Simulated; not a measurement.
Molecular dynamics of SnH$_{2}$Cl$_{4}$ (part 1 of 4)

System: SnH$_{2}$Cl$_{4}$.
Method: RHF/def2-SVP.

It belongs to a series of runs on one base structure; here: dynamics from the highest image of the converged band. Figures and captions count atoms from 1; the log counts them from 0 in places.

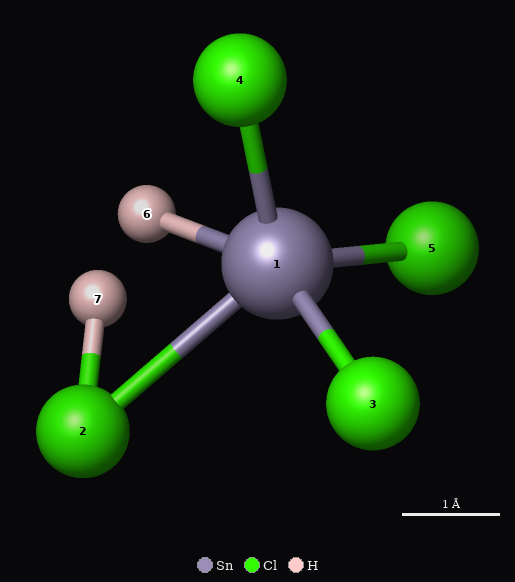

The structure as given in the input (ball-and-stick view, seen at a tilt; atoms are numbered from 1 in the order of the input). Sticks mark near contacts. Bond lengths as drawn: Cl–H 1.55 Å, Cl–Sn 2.32 to 2.68 Å and H–Sn 1.89 Å.

**Input**
```yaml
crystal:
  periodic: [false, false, false]
  atoms:
    - { symbol: Sn, position_ang: [-0.328557, 0.0, -0.087862] }
    - { symbol: Cl, position_ang: [-0.003517, 1.0e-06, 2.573494] }
    - { symbol: Cl, position_ang: [1.978326, 0.0, -0.362528] }
    - { symbol: Cl, position_ang: [-0.967984, 1.981655, -1.116972] }
    - { symbol: Cl, position_ang: [-0.967984, -1.981655, -1.116972] }
    - { symbol: H, position_ang: [-1.910305, 0.0, 0.945752] }
    - { symbol: H, position_ang: [-1.35518, -1.0e-06, 1.813588] }
basis:
  gaussian: { orbitals: def2-SVP }
hamiltonian:
  xc: hf
md:
  timestep: 0.5
  n_steps: 200
  ensemble: nve
  temperature: 100.0
  initial_velocities: maxwell_boltzmann
  seed: 5568
```

Machine: 2 threads of Arm Neoverse N1, 24 GiB of memory available, shared host.

Run as:
```bash
dft run input.yaml --threads 2 --pin off --max-ram 3072MiB --backend cpu --events-out ev --progress --plain --runs-dir out
```

**The program's output**
```
Engine: dft, aarch64-unknown-linux-gnu
Functional definition: HF
  exchange = exact_x
  correlation = 0
1154 factors; integrals over basis functions are off by at most 3.2e-4 eV
mean field evaluation 1: about -55835.0128 eV, gradient 2.6e1 eV
mean field evaluation 2: about -55835.0210 eV, gradient 2.6e1 eV
mean field evaluation 4: about -55837.2188 eV, gradient 1.5e0 eV
mean field evaluation 8: about -55837.2339 eV, gradient 6.9e-5 eV
mean field -55837.23385628 eV, -2051.9804963820 hartree, gradient 1.0e-5 eV, S^2 0.000000; 0 other end points of the search recorded, 0 dependent functions left out
the calculation of the forces begins
reference -55837.23385628 eV, -2051.9804963820 hartree; 46, 46 occupied and 62, 62 virtual orbitals, 1154 factors
md step     0: t =     0.00 fs  T =   100.0 K  F+E_penalty+E_count = -55837.23385628 eV  E_kin = 0.064630 eV  conserved = -55837.16922629 eV  (29 SCF iters)
these checks for a lower state are left out or cut short: starts, cluster_reference, orbital_swaps, neighbouring_geometries, increment
1154 factors; integrals over basis functions are off by at most 3.1e-4 eV
mean field evaluation 16: about -55837.2335 eV, gradient 2.4e-5 eV
mean field -55837.23350505 eV, -2051.9804834743 hartree, gradient 2.3e-5 eV, S^2 0.000000; 0 other end points of the search recorded, 0 dependent functions left out
the calculation of the forces begins
reference -55837.23350505 eV, -2051.9804834743 hartree; 46, 46 occupied and 62, 62 virtual orbitals, 1154 factors
md step     1: t =     0.50 fs  T =    99.5 K  F+E_penalty+E_count = -55837.23350505 eV  E_kin = 0.064279 eV  conserved = -55837.16922558 eV  (29 SCF iters)
[... from here on the SCF iterations and repeated set-up lines of each step are left out, up to the last step ...]
md step     2: t =     1.00 fs  T =    97.8 K  F+E_penalty+E_count = -55837.23244640 eV  E_kin = 0.063224 eV  conserved = -55837.16922247 eV  (29 SCF iters)
md step     3: t =     1.50 fs  T =    95.2 K  F+E_penalty+E_count = -55837.23073132 eV  E_kin = 0.061514 eV  conserved = -55837.16921720 eV  (30 SCF iters)
md step     4: t =     2.00 fs  T =    91.7 K  F+E_penalty+E_count = -55837.22844625 eV  E_kin = 0.059236 eV  conserved = -55837.16920984 eV  (30 SCF iters)
md step     5: t =     2.50 fs  T =    87.4 K  F+E_penalty+E_count = -55837.22571087 eV  E_kin = 0.056510 eV  conserved = -55837.16920060 eV  (30 SCF iters)
md step     6: t =     3.00 fs  T =    82.8 K  F+E_penalty+E_count = -55837.22267499 eV  E_kin = 0.053485 eV  conserved = -55837.16918967 eV  (30 SCF iters)
md step     7: t =     3.50 fs  T =    77.9 K  F+E_penalty+E_count = -55837.21951525 eV  E_kin = 0.050338 eV  conserved = -55837.16917725 eV  (29 SCF iters)
md step     8: t =     4.00 fs  T =    73.1 K  F+E_penalty+E_count = -55837.21643214 eV  E_kin = 0.047269 eV  conserved = -55837.16916344 eV  (29 SCF iters)
md step     9: t =     4.50 fs  T =    68.9 K  F+E_penalty+E_count = -55837.21364807 eV  E_kin = 0.044500 eV  conserved = -55837.16914827 eV  (29 SCF iters)
md step    10: t =     5.00 fs  T =    65.4 K  F+E_penalty+E_count = -55837.21140724 eV  E_kin = 0.042276 eV  conserved = -55837.16913158 eV  (29 SCF iters)
md step    11: t =     5.50 fs  T =    63.2 K  F+E_penalty+E_count = -55837.20997829 eV  E_kin = 0.040865 eV  conserved = -55837.16911308 eV  (29 SCF iters)
md step    12: t =     6.00 fs  T =    62.8 K  F+E_penalty+E_count = -55837.20966009 eV  E_kin = 0.040568 eV  conserved = -55837.16909206 eV  (29 SCF iters)
md step    13: t =     6.50 fs  T =    64.6 K  F+E_penalty+E_count = -55837.21079222 eV  E_kin = 0.041724 eV  conserved = -55837.16906783 eV  (28 SCF iters)
md step    14: t =     7.00 fs  T =    69.2 K  F+E_penalty+E_count = -55837.21376815 eV  E_kin = 0.044729 eV  conserved = -55837.16903955 eV  (28 SCF iters)
md step    15: t =     7.50 fs  T =    77.4 K  F+E_penalty+E_count = -55837.21905048 eV  E_kin = 0.050044 eV  conserved = -55837.16900678 eV  (28 SCF iters)
md step    16: t =     8.00 fs  T =    90.1 K  F+E_penalty+E_count = -55837.22718205 eV  E_kin = 0.058212 eV  conserved = -55837.16897015 eV  (28 SCF iters)
md step    17: t =     8.50 fs  T =   108.1 K  F+E_penalty+E_count = -55837.23878280 eV  E_kin = 0.069850 eV  conserved = -55837.16893264 eV  (28 SCF iters)
md step    18: t =     9.00 fs  T =   132.5 K  F+E_penalty+E_count = -55837.25451446 eV  E_kin = 0.085613 eV  conserved = -55837.16890142 eV  (28 SCF iters)
md step    19: t =     9.50 fs  T =   164.2 K  F+E_penalty+E_count = -55837.27498702 eV  E_kin = 0.106097 eV  conserved = -55837.16888970 eV  (29 SCF iters)
md step    20: t =    10.00 fs  T =   203.7 K  F+E_penalty+E_count = -55837.30058173 eV  E_kin = 0.131664 eV  conserved = -55837.16891749 eV  (29 SCF iters)
md step    21: t =    10.50 fs  T =   250.9 K  F+E_penalty+E_count = -55837.33118940 eV  E_kin = 0.162183 eV  conserved = -55837.16900656 eV  (28 SCF iters)
md step    22: t =    11.00 fs  T =   304.5 K  F+E_penalty+E_count = -55837.36594610 eV  E_kin = 0.196783 eV  conserved = -55837.16916341 eV  (28 SCF iters)
md step    23: t =    11.50 fs  T =   361.8 K  F+E_penalty+E_count = -55837.40321091 eV  E_kin = 0.233860 eV  conserved = -55837.16935064 eV  (28 SCF iters)
md step    24: t =    12.00 fs  T =   420.4 K  F+E_penalty+E_count = -55837.44118757 eV  E_kin = 0.271725 eV  conserved = -55837.16946274 eV  (28 SCF iters)
md step    25: t =    12.50 fs  T =   479.8 K  F+E_penalty+E_count = -55837.47945581 eV  E_kin = 0.310095 eV  conserved = -55837.16936126 eV  (28 SCF iters)
md step    26: t =    13.00 fs  T =   544.3 K  F+E_penalty+E_count = -55837.52077910 eV  E_kin = 0.351764 eV  conserved = -55837.16901537 eV  (29 SCF iters)
md step    27: t =    13.50 fs  T =   622.8 K  F+E_penalty+E_count = -55837.57115027 eV  E_kin = 0.402494 eV  conserved = -55837.16865597 eV  (28 SCF iters)
md step    28: t =    14.00 fs  T =   723.4 K  F+E_penalty+E_count = -55837.63617209 eV  E_kin = 0.467509 eV  conserved = -55837.16866331 eV  (28 SCF iters)
md step    29: t =    14.50 fs  T =   845.5 K  F+E_penalty+E_count = -55837.71563935 eV  E_kin = 0.546475 eV  conserved = -55837.16916462 eV  (28 SCF iters)
md step    30: t =    15.00 fs  T =   978.0 K  F+E_penalty+E_count = -55837.80191659 eV  E_kin = 0.632077 eV  conserved = -55837.16983964 eV  (28 SCF iters)
md step    31: t =    15.50 fs  T =  1105.4 K  F+E_penalty+E_count = -55837.88464679 eV  E_kin = 0.714401 eV  conserved = -55837.17024578 eV  (28 SCF iters)
md step    32: t =    16.00 fs  T =  1217.9 K  F+E_penalty+E_count = -55837.95733018 eV  E_kin = 0.787125 eV  conserved = -55837.17020488 eV  (28 SCF iters)
md step    33: t =    16.50 fs  T =  1315.7 K  F+E_penalty+E_count = -55838.02020368 eV  E_kin = 0.850360 eV  conserved = -55837.16984417 eV  (28 SCF iters)
md step    34: t =    17.00 fs  T =  1406.7 K  F+E_penalty+E_count = -55838.07854925 eV  E_kin = 0.909138 eV  conserved = -55837.16941154 eV  (28 SCF iters)
md step    35: t =    17.50 fs  T =  1500.5 K  F+E_penalty+E_count = -55838.13892982 eV  E_kin = 0.969800 eV  conserved = -55837.16913024 eV  (28 SCF iters)
md step    36: t =    18.00 fs  T =  1603.7 K  F+E_penalty+E_count = -55838.20563802 eV  E_kin = 1.036494 eV  conserved = -55837.16914375 eV  (28 SCF iters)
md step    37: t =    18.50 fs  T =  1715.8 K  F+E_penalty+E_count = -55838.27838717 eV  E_kin = 1.108894 eV  conserved = -55837.16949329 eV  (29 SCF iters)
md step    38: t =    19.00 fs  T =  1828.3 K  F+E_penalty+E_count = -55838.35172586 eV  E_kin = 1.181649 eV  conserved = -55837.17007733 eV  (29 SCF iters)
md step    39: t =    19.50 fs  T =  1928.2 K  F+E_penalty+E_count = -55838.41681627 eV  E_kin = 1.246212 eV  conserved = -55837.17060381 eV  (29 SCF iters)
md step    40: t =    20.00 fs  T =  2004.4 K  F+E_penalty+E_count = -55838.46611072 eV  E_kin = 1.295461 eV  conserved = -55837.17064980 eV  (29 SCF iters)
md step    41: t =    20.50 fs  T =  2057.3 K  F+E_penalty+E_count = -55838.49962702 eV  E_kin = 1.329634 eV  conserved = -55837.16999288 eV  (29 SCF iters)
md step    42: t =    21.00 fs  T =  2102.2 K  F+E_penalty+E_count = -55838.52768802 eV  E_kin = 1.358631 eV  conserved = -55837.16905723 eV  (28 SCF iters)
md step    43: t =    21.50 fs  T =  2159.1 K  F+E_penalty+E_count = -55838.56414113 eV  E_kin = 1.395400 eV  conserved = -55837.16874144 eV  (28 SCF iters)
md step    44: t =    22.00 fs  T =  2234.4 K  F+E_penalty+E_count = -55838.61345394 eV  E_kin = 1.444080 eV  conserved = -55837.16937430 eV  (28 SCF iters)
md step    45: t =    22.50 fs  T =  2314.5 K  F+E_penalty+E_count = -55838.66615750 eV  E_kin = 1.495893 eV  conserved = -55837.17026430 eV  (28 SCF iters)
md step    46: t =    23.00 fs  T =  2379.7 K  F+E_penalty+E_count = -55838.70862109 eV  E_kin = 1.538007 eV  conserved = -55837.17061452 eV  (28 SCF iters)
md step    47: t =    23.50 fs  T =  2421.0 K  F+E_penalty+E_count = -55838.73494891 eV  E_kin = 1.564678 eV  conserved = -55837.17027095 eV  (28 SCF iters)
md step    48: t =    24.00 fs  T =  2444.8 K  F+E_penalty+E_count = -55838.74970417 eV  E_kin = 1.580100 eV  conserved = -55837.16960466 eV  (28 SCF iters)
md step    49: t =    24.50 fs  T =  2466.0 K  F+E_penalty+E_count = -55838.76281238 eV  E_kin = 1.593781 eV  conserved = -55837.16903101 eV  (28 SCF iters)
md step    50: t =    25.00 fs  T =  2497.9 K  F+E_penalty+E_count = -55838.78320034 eV  E_kin = 1.614420 eV  conserved = -55837.16878003 eV  (28 SCF iters)
md step    51: t =    25.50 fs  T =  2546.5 K  F+E_penalty+E_count = -55838.81474283 eV  E_kin = 1.645802 eV  conserved = -55837.16894093 eV  (28 SCF iters)
md step    52: t =    26.00 fs  T =  2607.7 K  F+E_penalty+E_count = -55838.85482309 eV  E_kin = 1.685372 eV  conserved = -55837.16945059 eV  (28 SCF iters)
md step    53: t =    26.50 fs  T =  2669.6 K  F+E_penalty+E_count = -55838.89543160 eV  E_kin = 1.725349 eV  conserved = -55837.17008299 eV  (28 SCF iters)
md step    54: t =    27.00 fs  T =  2717.8 K  F+E_penalty+E_count = -55838.92694853 eV  E_kin = 1.756507 eV  conserved = -55837.17044145 eV  (28 SCF iters)
md step    55: t =    27.50 fs  T =  2745.2 K  F+E_penalty+E_count = -55838.94434618 eV  E_kin = 1.774207 eV  conserved = -55837.17013968 eV  (30 SCF iters)
md step    56: t =    28.00 fs  T =  2759.5 K  F+E_penalty+E_count = -55838.95269394 eV  E_kin = 1.783452 eV  conserved = -55837.16924206 eV  (29 SCF iters)
md step    57: t =    28.50 fs  T =  2780.5 K  F+E_penalty+E_count = -55838.96555069 eV  E_kin = 1.797041 eV  conserved = -55837.16850999 eV  (31 SCF iters)
md step    58: t =    29.00 fs  T =  2823.6 K  F+E_penalty+E_count = -55838.99363046 eV  E_kin = 1.824922 eV  conserved = -55837.16870867 eV  (30 SCF iters)
md step    59: t =    29.50 fs  T =  2884.7 K  F+E_penalty+E_count = -55839.03401684 eV  E_kin = 1.864398 eV  conserved = -55837.16961872 eV  (30 SCF iters)
md step    60: t =    30.00 fs  T =  2944.3 K  F+E_penalty+E_count = -55839.07322377 eV  E_kin = 1.902887 eV  conserved = -55837.17033666 eV  (30 SCF iters)
md step    61: t =    30.50 fs  T =  2985.9 K  F+E_penalty+E_count = -55839.10013323 eV  E_kin = 1.929785 eV  conserved = -55837.17034784 eV  (30 SCF iters)
md step    62: t =    31.00 fs  T =  3008.2 K  F+E_penalty+E_count = -55839.11400412 eV  E_kin = 1.944191 eV  conserved = -55837.16981303 eV  (37 SCF iters)
md step    63: t =    31.50 fs  T =  3022.5 K  F+E_penalty+E_count = -55839.12259508 eV  E_kin = 1.953415 eV  conserved = -55837.16918031 eV  (29 SCF iters)
md step    64: t =    32.00 fs  T =  3043.4 K  F+E_penalty+E_count = -55839.13571392 eV  E_kin = 1.966947 eV  conserved = -55837.16876708 eV  (28 SCF iters)
md step    65: t =    32.50 fs  T =  3080.8 K  F+E_penalty+E_count = -55839.15986605 eV  E_kin = 1.991127 eV  conserved = -55837.16873860 eV  (28 SCF iters)
md step    66: t =    33.00 fs  T =  3135.4 K  F+E_penalty+E_count = -55839.19549624 eV  E_kin = 2.026391 eV  conserved = -55837.16910538 eV  (28 SCF iters)
md step    67: t =    33.50 fs  T =  3198.3 K  F+E_penalty+E_count = -55839.23681154 eV  E_kin = 2.067088 eV  conserved = -55837.16972343 eV  (29 SCF iters)
md step    68: t =    34.00 fs  T =  3255.2 K  F+E_penalty+E_count = -55839.27415177 eV  E_kin = 2.103856 eV  conserved = -55837.17029584 eV  (29 SCF iters)
md step    69: t =    34.50 fs  T =  3293.5 K  F+E_penalty+E_count = -55839.29899933 eV  E_kin = 2.128613 eV  conserved = -55837.17038655 eV  (29 SCF iters)
md step    70: t =    35.00 fs  T =  3312.3 K  F+E_penalty+E_count = -55839.31047211 eV  E_kin = 2.140717 eV  conserved = -55837.16975506 eV  (29 SCF iters)
md step    71: t =    35.50 fs  T =  3325.8 K  F+E_penalty+E_count = -55839.31830174 eV  E_kin = 2.149477 eV  conserved = -55837.16882521 eV  (28 SCF iters)
md step    72: t =    36.00 fs  T =  3354.1 K  F+E_penalty+E_count = -55839.33625593 eV  E_kin = 2.167763 eV  conserved = -55837.16849306 eV  (29 SCF iters)
md step    73: t =    36.50 fs  T =  3404.1 K  F+E_penalty+E_count = -55839.36916773 eV  E_kin = 2.200041 eV  conserved = -55837.16912715 eV  (28 SCF iters)
md step    74: t =    37.00 fs  T =  3462.4 K  F+E_penalty+E_count = -55839.40778408 eV  E_kin = 2.237722 eV  conserved = -55837.17006210 eV  (28 SCF iters)
md step    75: t =    37.50 fs  T =  3508.6 K  F+E_penalty+E_count = -55839.43810723 eV  E_kin = 2.267635 eV  conserved = -55837.17047212 eV  (27 SCF iters)
md step    76: t =    38.00 fs  T =  3532.9 K  F+E_penalty+E_count = -55839.45352431 eV  E_kin = 2.283334 eV  conserved = -55837.17019078 eV  (27 SCF iters)
md step    77: t =    38.50 fs  T =  3540.7 K  F+E_penalty+E_count = -55839.45789002 eV  E_kin = 2.288323 eV  conserved = -55837.16956723 eV  (27 SCF iters)
md step    78: t =    39.00 fs  T =  3545.8 K  F+E_penalty+E_count = -55839.46065570 eV  E_kin = 2.291644 eV  conserved = -55837.16901181 eV  (27 SCF iters)
md step    79: t =    39.50 fs  T =  3561.4 K  F+E_penalty+E_count = -55839.47050891 eV  E_kin = 2.301732 eV  conserved = -55837.16877737 eV  (28 SCF iters)
md step    80: t =    40.00 fs  T =  3593.1 K  F+E_penalty+E_count = -55839.49118263 eV  E_kin = 2.322231 eV  conserved = -55837.16895202 eV  (28 SCF iters)
md step    81: t =    40.50 fs  T =  3636.8 K  F+E_penalty+E_count = -55839.51995377 eV  E_kin = 2.350478 eV  conserved = -55837.16947546 eV  (28 SCF iters)
md step    82: t =    41.00 fs  T =  3680.2 K  F+E_penalty+E_count = -55839.54864211 eV  E_kin = 2.378510 eV  conserved = -55837.17013172 eV  (27 SCF iters)
md step    83: t =    41.50 fs  T =  3708.4 K  F+E_penalty+E_count = -55839.56725307 eV  E_kin = 2.396721 eV  conserved = -55837.17053246 eV  (27 SCF iters)
md step    84: t =    42.00 fs  T =  3713.1 K  F+E_penalty+E_count = -55839.57008842 eV  E_kin = 2.399804 eV  conserved = -55837.17028400 eV  (27 SCF iters)
md step    85: t =    42.50 fs  T =  3701.1 K  F+E_penalty+E_count = -55839.56141084 eV  E_kin = 2.391996 eV  conserved = -55837.16941534 eV  (27 SCF iters)
md step    86: t =    43.00 fs  T =  3691.3 K  F+E_penalty+E_count = -55839.55435736 eV  E_kin = 2.385697 eV  conserved = -55837.16866067 eV  (28 SCF iters)
md step    87: t =    43.50 fs  T =  3699.8 K  F+E_penalty+E_count = -55839.55999170 eV  E_kin = 2.391177 eV  conserved = -55837.16881437 eV  (28 SCF iters)
md step    88: t =    44.00 fs  T =  3723.3 K  F+E_penalty+E_count = -55839.57610311 eV  E_kin = 2.406387 eV  conserved = -55837.16971580 eV  (27 SCF iters)
md step    89: t =    44.50 fs  T =  3742.8 K  F+E_penalty+E_count = -55839.58944340 eV  E_kin = 2.418975 eV  conserved = -55837.17046843 eV  (29 SCF iters)
md step    90: t =    45.00 fs  T =  3741.3 K  F+E_penalty+E_count = -55839.58850434 eV  E_kin = 2.417984 eV  conserved = -55837.17052038 eV  (27 SCF iters)
md step    91: t =    45.50 fs  T =  3716.6 K  F+E_penalty+E_count = -55839.57202930 eV  E_kin = 2.402017 eV  conserved = -55837.17001193 eV  (27 SCF iters)
md step    92: t =    46.00 fs  T =  3679.6 K  F+E_penalty+E_count = -55839.54751945 eV  E_kin = 2.378150 eV  conserved = -55837.16936956 eV  (27 SCF iters)
md step    93: t =    46.50 fs  T =  3645.3 K  F+E_penalty+E_count = -55839.52490267 eV  E_kin = 2.355963 eV  conserved = -55837.16893943 eV  (28 SCF iters)
md step    94: t =    47.00 fs  T =  3623.8 K  F+E_penalty+E_count = -55839.51098334 eV  E_kin = 2.342093 eV  conserved = -55837.16889048 eV  (29 SCF iters)
md step    95: t =    47.50 fs  T =  3616.5 K  F+E_penalty+E_count = -55839.50656858 eV  E_kin = 2.337331 eV  conserved = -55837.16923772 eV  (29 SCF iters)
md step    96: t =    48.00 fs  T =  3614.9 K  F+E_penalty+E_count = -55839.50618976 eV  E_kin = 2.336337 eV  conserved = -55837.16985248 eV  (28 SCF iters)
md step    97: t =    48.50 fs  T =  3605.0 K  F+E_penalty+E_count = -55839.50034930 eV  E_kin = 2.329923 eV  conserved = -55837.17042627 eV  (28 SCF iters)
md step    98: t =    49.00 fs  T =  3574.2 K  F+E_penalty+E_count = -55839.48052617 eV  E_kin = 2.309999 eV  conserved = -55837.17052741 eV  (27 SCF iters)
md step    99: t =    49.50 fs  T =  3521.3 K  F+E_penalty+E_count = -55839.44571167 eV  E_kin = 2.275806 eV  conserved = -55837.16990541 eV  (27 SCF iters)
md step   100: t =    50.00 fs  T =  3460.8 K  F+E_penalty+E_count = -55839.40564239 eV  E_kin = 2.236697 eV  conserved = -55837.16894564 eV  (27 SCF iters)
md step   101: t =    50.50 fs  T =  3413.3 K  F+E_penalty+E_count = -55839.37458485 eV  E_kin = 2.206028 eV  conserved = -55837.16855658 eV  (28 SCF iters)
md step   102: t =    51.00 fs  T =  3387.1 K  F+E_penalty+E_count = -55839.35824291 eV  E_kin = 2.189099 eV  conserved = -55837.16914420 eV  (28 SCF iters)
md step   103: t =    51.50 fs  T =  3370.0 K  F+E_penalty+E_count = -55839.34809291 eV  E_kin = 2.178030 eV  conserved = -55837.17006257 eV  (27 SCF iters)
md step   104: t =    52.00 fs  T =  3342.1 K  F+E_penalty+E_count = -55839.33043729 eV  E_kin = 2.159970 eV  conserved = -55837.17046775 eV  (27 SCF iters)
md step   105: t =    52.50 fs  T =  3293.5 K  F+E_penalty+E_count = -55839.29876985 eV  E_kin = 2.128599 eV  conserved = -55837.17017105 eV  (28 SCF iters)
md step   106: t =    53.00 fs  T =  3230.2 K  F+E_penalty+E_count = -55839.25718760 eV  E_kin = 2.087671 eV  conserved = -55837.16951671 eV  (27 SCF iters)
md step   107: t =    53.50 fs  T =  3166.8 K  F+E_penalty+E_count = -55839.21561250 eV  E_kin = 2.046691 eV  conserved = -55837.16892142 eV  (27 SCF iters)
```

Run time: the run behind this (7 atoms in its input) took 11 min of wall time on 2 threads of Arm Neoverse N1. The machine was shared with other jobs. The program was a development build.
